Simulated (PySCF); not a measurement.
C3H5N2P

```csv
atom,x (Å),y (Å),z (Å)
C,-1.7384,-0.1751,-0.0951
C,-0.2507,-0.2127,-0.0843
N,0.4440,0.8773,0.3025
N,1.7625,0.7904,0.3002
C,2.1260,-0.3984,-0.0962
P,0.8205,-1.5087,-0.5025
H,-2.1288,-0.1051,0.9214
H,-2.0991,0.6869,-0.6572
H,-2.1293,-1.0799,-0.5520
H,0.0225,1.7511,0.5884
H,3.1761,-0.6232,-0.1511
```

Geometry: GFN2-xTB.

All numbers below come from wB97X-D/def2-SVPD, SCF density, gas phase (PySCF 2.14.0).

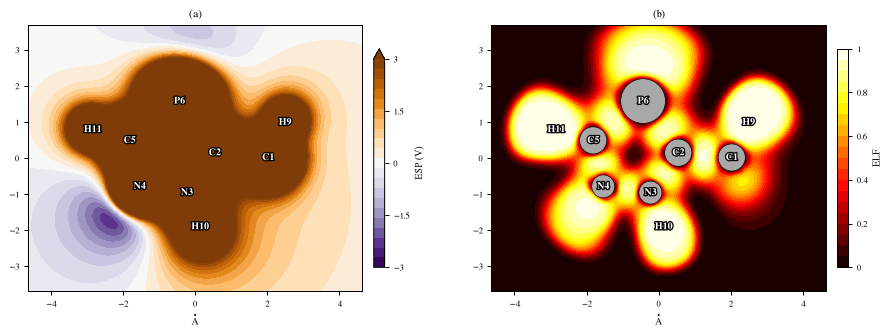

Figure 1. (a) molecular electrostatic potential; (b) electron localisation function on the plane of atoms N3, N4 and C5. Grey discs cover the atomic cores in the ELF map.

Read the bonding off the picture.

Answer. The plane passes through C, N, P and H nuclei. C–N (1.30 Å): the ELF peaks at about 0.90 between the atoms: a covalent bond. N–N (1.32 Å): the ELF peaks at about 0.90 between the atoms: localised, covalent bonding. C–C (1.49 Å): the ELF peaks at about 0.95 between the atoms, as expected for a covalent bond. C–P (1.73 Å): the ELF peaks at about 0.95 between the atoms, as expected for a covalent bond. N–H (1.01 Å): the ELF climbs to about 1 towards the hydrogen, as it does in any bond to H (a covalent bond by its length). The ELF also peaks beside N4 and P6, away from the bonds: lone-pair regions. In this plane, outside the dense part of the molecule, the potential is most negative (−2.3 V) near N4.

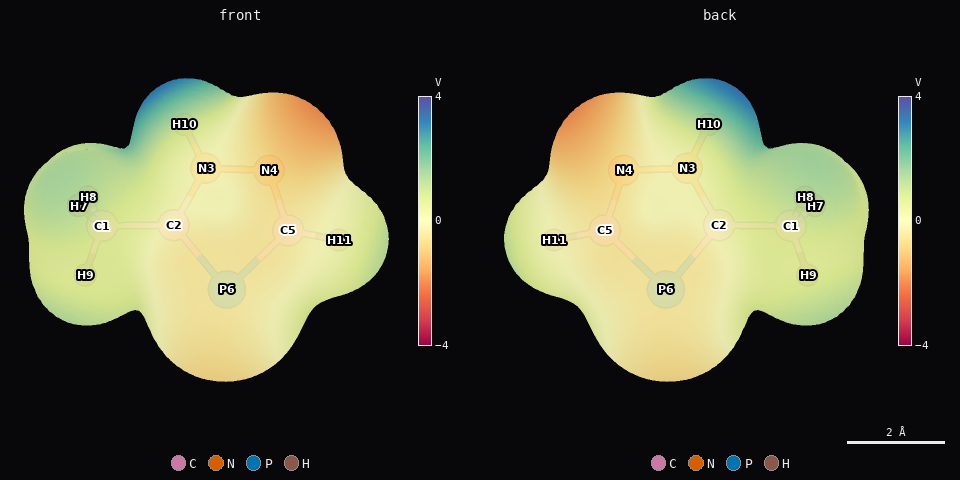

Figure 2. The molecular electrostatic potential painted on the density surface at 0.004 e/bohr³, seen from the front and from behind; red is negative and blue positive.

Where is the surface potential most negative and most positive?

Answer. The most negative region (about −1.9 V) lies over N4, the most positive (about +3.3 V) over H10. N4 is a likely acceptor of a hydrogen bond.

How polar is the molecule by this calculation?

Answer. Its dipole moment is 2.91 D.

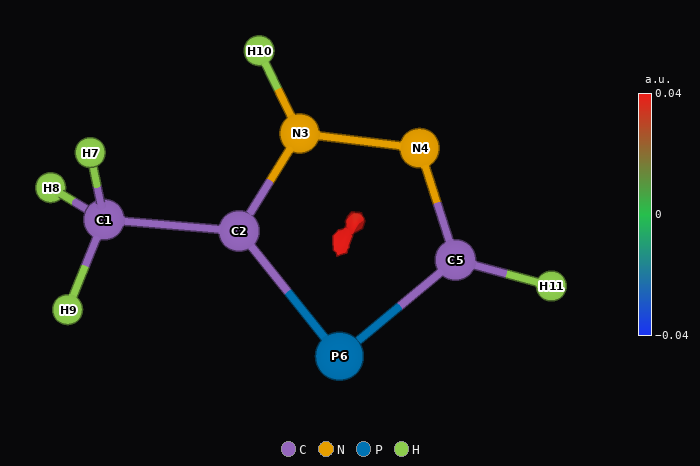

Figure 3. Non-covalent interaction (NCI) plot: the surface where the reduced density gradient is 0.4, for densities under 0.05 a.u., coloured by sign(λ₂)ρ; seen at a tilt.

Which non-covalent interactions does the plot reveal?

Answer. Inside the ring or cage of C2, N3, N4, C5 and P6: steric crowding (red).

Time and hardware: the TDDFT wB97X-D/def2-SVPD run behind this (11 atoms in its input) took 29 s of wall time on one thread of Intel Xeon Platinum 8375C, with a peak memory of 0.72 GiB. The host was shared with other jobs.
